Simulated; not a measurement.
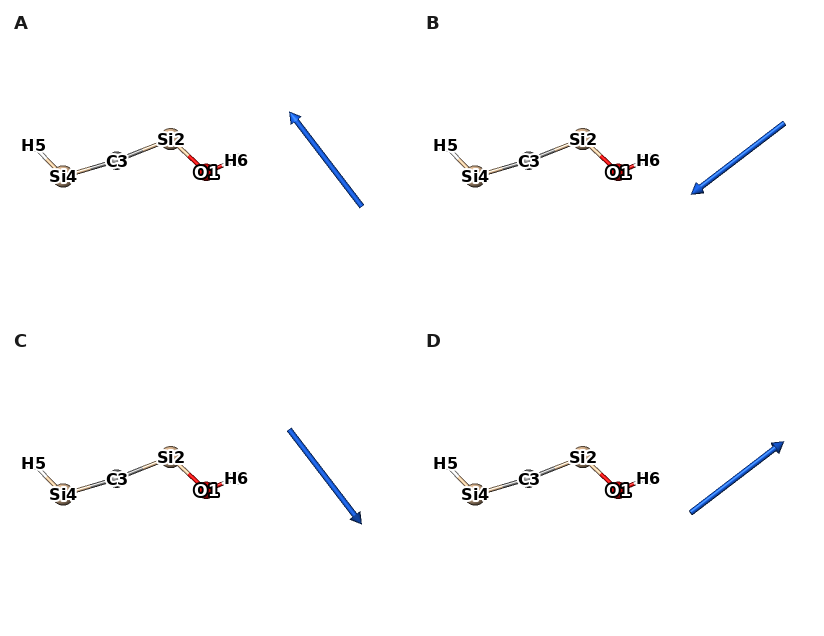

The same molecule four times, each with an arrow. The geometry was computed by an optimisation with PBE-D4/def2-SVP. No frequency run is at hand to confirm it as a minimum. Level of theory: RKS PBE-D4/def2-SVP.

**Which arrow points along the dipole moment, from the negative to the positive end?**

D. The dipole moment is 1.01 D; it points from the side of Si4, H5 to the side of H6 (the outermost atoms at the two ends).

Time and hardware: the run behind this (6 atoms in its input) needed 19 s on 2 threads of Arm Neoverse V2. The host was shared with other jobs. The program was a development build.
